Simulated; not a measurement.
# Band structure of puckered SnSe monolayer in an electric field

Puckered SnSe monolayer, with a = 4.510 Å and b = 4.263 Å in the plane. Computed with PBE (a plane-wave cutoff of 420 eV and 10 × 10 × 1 k-points). The field stands at right angles to the layer. Each panel has its zero at its own valence-band top.

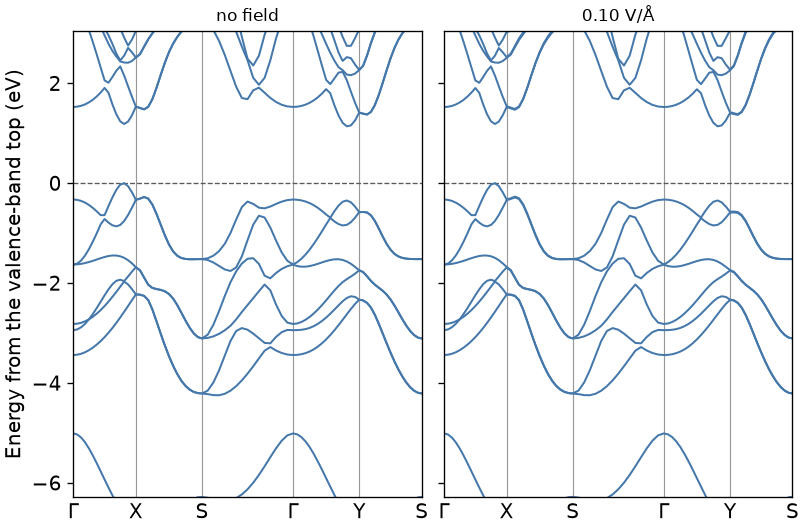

| field | gap on the path (eV) | smallest vertical gap (eV) | valence top | conduction bottom |
| --- | --- | --- | --- | --- |
| no field | 1.14 | 1.19 | between X and Γ (about 19 % of the way from X) | between Y and Γ (about 19 % of the way from Y) |
| 0.10 V/Å | 1.14 | 1.19 | between X and Γ (about 19 % of the way from X) | between Y and Γ (about 19 % of the way from Y) |

The gap on this path changes by less than 0.01 eV. PBE as a rule gives too small a gap, so the measured one is probably larger. Spin–orbit coupling is left out.

Measured cost of the runs behind these results (PBE-D3(BJ), SnSe, 4 atoms, k-mesh 10×10×1, cutoff 420 eV), all on 4 threads of Arm Neoverse V2, shared host:

| run | wall time |
| --- | --- |
| SCF, bands and DOS | 29 s |
| SCF and bands (altered settings) | 23 s |
